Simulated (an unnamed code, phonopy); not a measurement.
# AgBi2 (hypothetical, Fm-3m): thermal expansion from first principles, part 2 of 3

Wanted: α(T), C_P(T) and B(T) of AgBi2 (hypothetical) in the quasi-harmonic approximation. The crystal structure is hypothetical: it was made by swapping elements on a known structure type.

unnamed code; DFT PBEsol, scalar-relativistic, plane waves, PAW.

So far. Step 2 (Probe on a coarse mesh): The start is under 7.3 GPa at this level and looks like a metal on this mesh. Step 5 (Relaxing to small residual forces and stress): The residual pressure is -2.7e-4 GPa, small enough for phonons.

### 6. The quasi-harmonic study, pressure 0 GPa, q-mesh 1×1×1

The study relaxes the crystal at several strains, solves the phonons on some of them and minimises the free energy at each temperature (static energy, vibrations, the electrons in a metal, and PV under a set pressure); the q-mesh sets how far the force constants reach.

input.yaml reads:

```yaml
crystal:
  lattice:
    - [0.0, 3.4827031406, 3.4827031406]
    - [3.4827031406, 0.0, 3.4827031406]
    - [3.4827031406, 3.4827031406, 0.0]
  atoms:
    - { symbol: Bi, position: [0.25, 0.25, 0.25] }
    - { symbol: Bi, position: [0.75, 0.75, 0.75] }
    - { symbol: Ag, position: [0.0, 0.0, 0.0] }
kpoints:
  mp_grid: { grid: [10, 10, 10] }
hamiltonian:
  xc: pbesol
scf:
  occupations: { method: methfessel_paxton, width: 0.15 }
output:
  eigenvalues: true
phonons:
  method: dfpt
  qmesh: [1, 1, 1]
  temperatures: { t_max: 750.0, t_step: 50 }
  thermal_expansion: {}
```

Command:

```console
$ dft run input.yaml --threads 4 --pin off --max-ram 8192MiB --backend cpu --events-out ev --progress --plain --runs-dir out
```

Numbers of over 12 decimals in the logs are rounded to 6 here.

The program printed:

```text
[...]
Crystal: 3 atoms, lattice volume = 84.485 Å³
Basis set: ecut = 487.2 eV, 2085 PW (Γ), exchange–correlation on 72×72×72 points (8 copies of the dense FFT grid, shifted against one another)
Bands: 30, of which v1, the nominal top of the filled ones, is band 25 counted from 1 (24 counted from 0)
Symmetry: 48 space group operations
[...]
k-points: 47 of 1000
[...]
SCF iter   1: F=—  HF=-32006.133323 eV  |F-HF|=—  |Δ(HF+E_count)|=         —  Δρ=7.46e-3  dr2=5.15e-2  ethr=1.77e-3  ⟨swp⟩=6.1  Hψ=5617  notcnv=0
[...]
SCF iter   8: F=-32006.122464 eV  HF=-32006.122464 eV  |F-HF|=3.64e-12  |Δ(HF+E_count)|=  8.00e-11  S|Δr|=    0.00e0  Δρ=1.01e-7  dr2=1.35e-11  ethr=1.00e-12  ⟨swp⟩=10.3  Hψ=8490  notcnv=0
SCF 1 converged in 8 iterations: F = -32006.122464 eV  dr2 = 1.35e-11
[...]
relax step   1: F+E_penalty+E_count = -32006.12246448 eV  Δ(F+E_penalty+E_count) = +0.000e0 eV  max|allowed force component| = 1.234e-17 eV/Å  Δτ_max = 0.0000 Å  (8 SCF iters, accepted)
SCF converged after 8 iterations
[...]
Free energy (F): -32006.122464 eV
[...]
Internal energy: -32006.118096 eV  (E = F + TS)
E sigma→0 (E₀):  -32006.121372 eV
Entropy (-TS):   -0.004368 eV (-1.456 meV/atom)
Fermi energy:    11.897916 eV
[...]
--- Stress (GPa, compression-positive) ---
       -0.000512      -0.000000      -0.000000
        0.000000      -0.000512       0.000000
        0.000000       0.000000      -0.000512
  P = ⅓ Tr σ = -0.0005 GPa (-0.005 kbar)
--- Band table (eV; the first three rows and the last of 47) ---
  k-point 0: bands = [... 21 lower, 11.2850, 11.2850, 11.2850, 13.0197, 13.0197, 13.0197, 14.0222, 15.2724, ... 1 higher]
  k-point 1: bands = [... 21 lower, 10.8146, 11.1809, 11.1809, 12.4234, 12.9134, 12.9134, 14.8451, 15.4499, ... 1 higher]
  k-point 2: bands = [... 21 lower, 9.9367, 10.9361, 10.9361, 11.8002, 12.6317, 12.6317, 15.1190, 15.9870, ... 1 higher]
  k-point 46: bands = [... 21 lower, 7.1525, 8.1641, 10.2988, 12.1156, 14.6221, 15.5596, 16.1836, 16.5099, ... 1 higher]
── thermal expansion: 3 new cells, 3 in all ──
thermal expansion: relaxation of cell 2
thermal expansion: relaxation of cell 3
── thermal expansion: 2 new cells, 5 in all ──
thermal expansion: relaxation of cell 4
thermal expansion: lower-state search of cell 4
thermal expansion: electrons of cell 4
thermal expansion: phonons of cell 4
thermal expansion: relaxation of cell 5
thermal expansion: electrons of cell 1
thermal expansion: electrons of cell 2
thermal expansion: electrons of cell 3
thermal expansion: electrons of cell 5
thermal expansion: phonons of cell 5
── thermal expansion: 6 new cells, 11 in all ──
thermal expansion: relaxation of cell 6
thermal expansion: relaxation of cell 7
thermal expansion: relaxation of cell 8
thermal expansion: relaxation of cell 9
thermal expansion: relaxation of cell 10
thermal expansion: relaxation of cell 11
thermal expansion: electrons of cell 6
thermal expansion: electrons of cell 7
thermal expansion: electrons of cell 8
thermal expansion: electrons of cell 9
thermal expansion: electrons of cell 10
thermal expansion: electrons of cell 11
thermal expansion: phonons of cell 6
thermal expansion: phonons of cell 7
thermal expansion: phonons of cell 8
--- Relaxed structure (1 steps of the walk, 1 accepted, 0 SCFs on fresh bases) ---
  F+E_penalty+E_count = -32006.12246448 eV   max|allowed force component| = 1.234e-17 eV/Å
  atoms:
    - { symbol: Bi, position: [0.25, 0.25, 0.25] }
    - { symbol: Bi, position: [0.75, 0.75, 0.75] }
    - { symbol: Ag, position: [0.0, 0.0, 0.0] }
--- Thermal expansion: 11 cells in 3 rounds, 0 GPa ---
  no lower state was reached at cell 4; its state was not examined: fill_not_monotonic
  without vibrations: a 4.92528, b 4.92528, c 4.92528 Å, V 84.4847 Å³, B 65.13 GPa
  at 0 K: a 4.92998, b 4.92998, c 4.92998 Å, V 84.7268 Å³, B 64.44 GPa
  zero-point expansion: a +0.095, b +0.095, c +0.095, V +0.286 %
      T/K        a/Å        b/Å        c/Å       V/Å³ | expansion of a, b, c, V (1e-6/K)   | that of V in the mean from 25 °C | C_P, C_V (J/mol K of the cell) | B_T, B_S (GPa)
     0.00    4.92998    4.92998    4.92998    84.7268 |    0.00    0.00    0.00    0.00 |   52.36 |     0.000     0.000 |    64.44    64.44
   100.00    4.93576    4.93576    4.93576    85.0251 |   18.43   18.43   18.43   55.30 |   61.29 |    69.879    68.898 |    62.69    63.58
   200.00    4.94550    4.94550    4.94550    85.5297 |   20.67   20.67   20.67   62.00 |   64.01 |    76.088    73.706 |    60.14    62.08
   298.15    4.95590    4.95590    4.95590    86.0704 |   22.13   22.13   22.13   66.39 |       - |    78.762    74.850 |    57.44    60.44
   350.00    4.96170    4.96170    4.96170    86.3725 |   22.93   22.93   22.93   68.79 |   67.70 |    80.019    75.200 |    55.93    59.51
   450.00    4.97351    4.97351    4.97351    86.9908 |   24.68   24.68   24.68   74.03 |   70.43 |    82.543    75.716 |    52.84    57.61
   550.00    4.98631    4.98631    4.98631    87.6643 |   26.81   26.81   26.81   80.44 |   73.53 |    85.440    76.141 |    49.50    55.54
   650.00    5.00035    5.00035    5.00035    88.4067 |   29.53   29.53   29.53   88.58 |   77.15 |    88.980    76.529 |    45.85    53.31
   750.00    5.01599    5.01599    5.01599    89.2389 |   33.11   33.11   33.11   99.34 |   81.47 |    93.546    76.903 |    41.84    50.90
  the static fit leaves 0.001 meV an atom of the energies and, of the stresses, 0.000 GPa of each cell's largest along a strain (root mean squares over the cells), whose Pulay part it has at -0.013 GPa
  vibrations' free energy: its fit leaves 0.0012 meV an atom at the most
  the electrons' free energy at temperature is in it; its fit leaves 0.0003 meV an atom at the most
  free energies summed between the sampled wave vectors
  estimated error of the fitted expansion in any direction: up to 0.224e-6/K, at 750 K (an estimate, not a bound: it was exceeded on models of known expansion)
  by sums over the sampled wave vectors an expansion of the volume parts by up to 47.44e-6/K
  by a static energy of one degree less an expansion of the volume parts by up to 0.25e-6/K
  the FFT grids of the static calculations differ: 36 × 36 × 36, 40 × 40 × 40
```

Run time: 4.5 min. Hardware: 4 threads of Arm Neoverse V2, shared host; peak memory 1.4 GiB; 17 min of CPU time.

Numbers from this step:

```
pressure                                         : -5.12e-4 GPa
volume expansion coefficient at 298 K            : 66.39 1e-6/K
C_P at 298 K                                     : 26.25 J/mol-atom/K
entropy at 298 K                                 : 54.85 J/mol-atom/K
isothermal bulk modulus at 298 K                 : 57.44 GPa
Grüneisen parameter at 298 K                     : 2.641
volume at 298 K                                  : 28.69 Å³/atom
principal linear expansion coefficients at 298 K : 22.13, 22.13, 22.13 1e-6/K
```

Strained cells of the study; zero-point energy where phonons were solved; the pressures are stresses at a fixed cutoff and can carry an offset from the finite basis. Expansion cells, by row:

```tsv
cell	|a| (Å)	|b| (Å)	|c| (Å)	V (Å³/atom)	E - E_lowest (meV/atom)	pressure, compression positive (GPa)	gap (eV)	zero-point energy (meV/atom)
1	4.925	4.925	4.925	28.16	0	-0.014	-	-
2	4.965	4.965	4.965	28.84	3.198	-1.481	-	-
3	4.886	4.886	4.886	27.5	3.348	1.637	-	-
4	4.926	4.926	4.926	28.17	0	-0.032	-	12.94
5	4.95	4.95	4.95	28.59	1.311	-0.969	-	12.45
6	4.98	4.98	4.98	29.11	6.095	-2.003	-	11.87
7	5.007	5.007	5.007	29.59	13.42	-2.871	-	11.33
8	5.035	5.035	5.035	30.08	23.41	-3.668	-	10.79
9	4.877	4.877	4.877	27.34	5.18	2.063	-	-
10	4.901	4.901	4.901	27.75	1.253	0.978	-	-
11	5.075	5.075	5.075	30.81	42.44	-4.705	-	-
```

Quasi-harmonic; a, b, c are the run's own cell vectors. Expansion, by row:

```tsv
T (K)	a (Å)	b (Å)	c (Å)	alpha (deg)	beta (deg)	gamma (deg)	cell volume (Å³/cell)	alpha_a (1e-6/K)	alpha_b (1e-6/K)	alpha_c (1e-6/K)	alpha_V (1e-6/K)	C_P (J/mol-atom/K)	C_V (J/mol-atom/K)	S (J/mol-atom/K)	B_T (GPa)	B_S (GPa)	Grueneisen	extrapolation	fit error (1e-6/K)
0	4.93	4.93	4.93	60	60	60	84.73	0	0	0	0	0	0	0	64.44	64.44	-	0	0
50	4.932	4.932	4.932	60	60	60	84.81	14.24	14.24	14.24	42.72	18.16	18.06	12.96	63.85	64.2	2.572	0	0.02
100	4.936	4.936	4.936	60	60	60	85.03	18.43	18.43	18.43	55.3	23.29	22.97	27.59	62.69	63.58	2.576	0	0.02
150	4.941	4.941	4.941	60	60	60	85.27	19.8	19.8	19.8	59.4	24.68	24.12	37.34	61.44	62.86	2.59	0	0.03
200	4.946	4.946	4.946	60	60	60	85.53	20.67	20.67	20.67	62	25.36	24.57	44.55	60.14	62.08	2.606	0	0.03
250	4.951	4.951	4.951	60	60	60	85.8	21.42	21.42	21.42	64.25	25.85	24.8	50.26	58.79	61.26	2.623	0	0.03
298.1	4.956	4.956	4.956	60	60	60	86.07	22.13	22.13	22.13	66.39	26.25	24.95	54.85	57.44	60.44	2.641	0	0.02
300	4.956	4.956	4.956	60	60	60	86.08	22.16	22.16	22.16	66.47	26.27	24.95	55.01	57.38	60.41	2.641	0	0.02
350	4.962	4.962	4.962	60	60	60	86.37	22.93	22.93	22.93	68.79	26.67	25.07	59.09	55.93	59.51	2.661	0	0.02
400	4.967	4.967	4.967	60	60	60	86.68	23.76	23.76	23.76	71.29	27.08	25.16	62.68	54.41	58.58	2.683	0	0.04
450	4.974	4.974	4.974	60	60	60	86.99	24.68	24.68	24.68	74.03	27.51	25.24	65.89	52.84	57.61	2.707	0	0.06
500	4.98	4.98	4.98	60	60	60	87.32	25.69	25.69	25.69	77.06	27.98	25.31	68.81	51.2	56.59	2.732	0	0.07
550	4.986	4.986	4.986	60	60	60	87.66	26.81	26.81	26.81	80.44	28.48	25.38	71.5	49.5	55.54	2.761	0	0.09
600	4.993	4.993	4.993	60	60	60	88.03	28.08	28.08	28.08	84.25	29.04	25.45	74.01	47.72	54.45	2.792	0	0.09
650	5	5	5	60	60	60	88.41	29.53	29.53	29.53	88.58	29.66	25.51	76.35	45.85	53.31	2.826	0	0.06
700	5.008	5.008	5.008	60	60	60	88.81	31.19	31.19	31.19	93.56	30.37	25.57	78.58	43.9	52.13	2.863	0	0.06
750	5.016	5.016	5.016	60	60	60	89.24	33.11	33.11	33.11	99.34	31.18	25.63	80.7	41.84	50.9	2.905	0	0.22
```

Table of expansion coefficient by temperature; values in 1e-6/K:

```tsv
temperature (K)	volume	principal 1
0	0	0
50	42.7	14.2
100	55.3	18.4
150	59.4	19.8
200	62	20.7
250	64.2	21.4
298	66.4	22.1
300	66.5	22.2
350	68.8	22.9
400	71.3	23.8
450	74.0	24.7
500	77.1	25.7
550	80.4	26.8
600	84.2	28.1
650	88.6	29.5
700	93.6	31.2
750	99.3	33.1
```

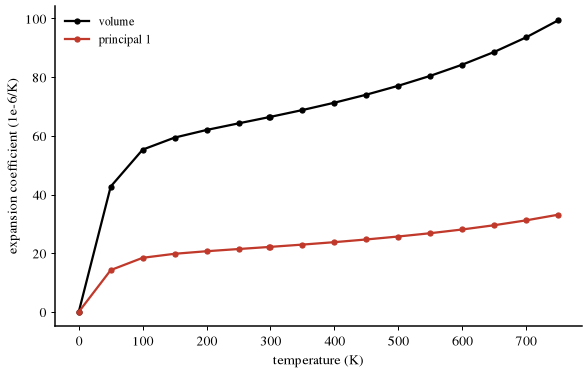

Expansion coefficient against temperature.

At 298 K the volume expansion is 66.4 × 10⁻⁶/K and B_T is 57.4 GPa. The q-mesh is coarse, so this is a first estimate. The program raised the cutoff to 487.2 eV by itself: with no cutoff typed, the study takes about 1.16 times the default for its relaxations and scales it with the volume for the phonons.

### 7. Quasi-harmonic fit by phonopy

This step: DFT PBEsol, scalar-relativistic, plane waves, PAW (phonopy 4.10.0).

This step gave:

```yaml
volume_expansion_coefficient_at_300_k: 66.49 1e-6/K
isothermal_bulk_modulus_at_300_k: 57.38 GPa
c_p_at_300_k: 26.38 J/mol-atom/K
grueneisen_parameter_at_300_k: 2.667
```

The energy (each curve on its own zero) by volume; values in meV/atom:

```tsv
volume (Å³/atom)	static	F at 0 K	F at 300 K	F at 750 K
28.169	0	1.06	6.94	17.2
28.594	1.31	1.89	5.22	11.0
29.111	6.1	6.09	6.21	6.38
29.593	13.4	12.9	9.87	4.6
30.084	23.4	22.3	16	4.98
```

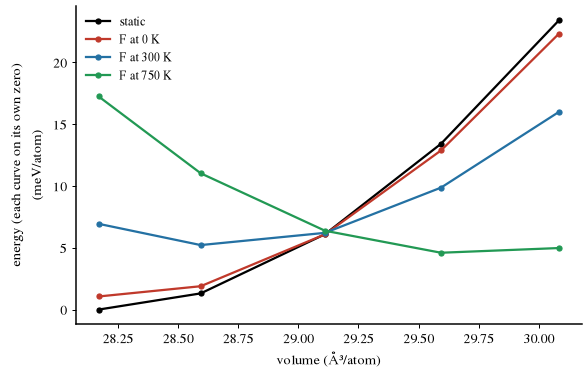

Energy (each curve on its own zero), plotted against volume.

Phonopy-qha, vinet fit of F(V) at each temperature. Qha vinet, by row:

```tsv
T (K)	fitted volume (Å³/atom)	alpha_V (1e-6/K)	B_T (GPa)	C_P (J/mol-atom/K)	Grueneisen
100	28.34	54.1	62.66	23.85	2.528
150	28.42	59.18	61.43	25.05	2.592
200	28.51	61.95	60.13	25.59	2.619
250	28.6	64.25	58.78	26	2.643
300	28.69	66.49	57.38	26.38	2.667
350	28.79	68.83	55.92	26.75	2.693
400	28.89	71.35	54.4	27.15	2.721
450	29	74.11	52.82	27.57	2.751
500	29.11	77.16	51.18	28.02	2.784
550	29.22	80.57	49.47	28.52	2.819
600	29.34	84.39	47.7	29.07	2.858
650	29.47	88.72	45.85	29.69	2.899
700	29.6	93.66	43.93	30.39	2.945
```

Table of volume expansion coefficient by temperature; values in 1e-6/K:

```tsv
temperature (K)	phonopy-qha, Vinet	unnamed code's own study
100	54.1	55.3
150	59.2	59.4
200	62.0	62
250	64.2	64.2
300	66.5	66.5
350	68.8	68.8
400	71.3	71.3
450	74.1	74.0
500	77.2	77.1
550	80.6	80.4
600	84.4	84.2
650	88.7	88.6
700	93.7	93.6
```

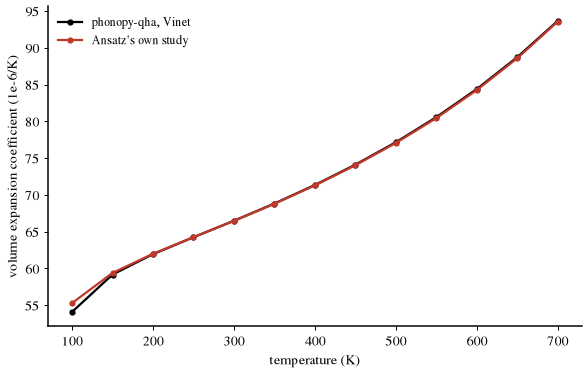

Volume expansion coefficient against temperature.

The fit gives a volume expansion of 66.5 × 10⁻⁶/K at 300 K, against 66.4 at 298 K from the study itself, whose static fit uses more cells.

(Continued in part 3 of 3.)

[Logs are printed without paths, hosts, clocks, repeated set-up lines and the standing remarks that a program may print on its own settings, such as how far it seeks lower states.]

[Hosts, paths, dates, database ids (printed as entryN), source tags and the programs' standing remarks are cut or masked in the printed files.]

[A step with changed settings may run another functional than the one named; its input shows which.]
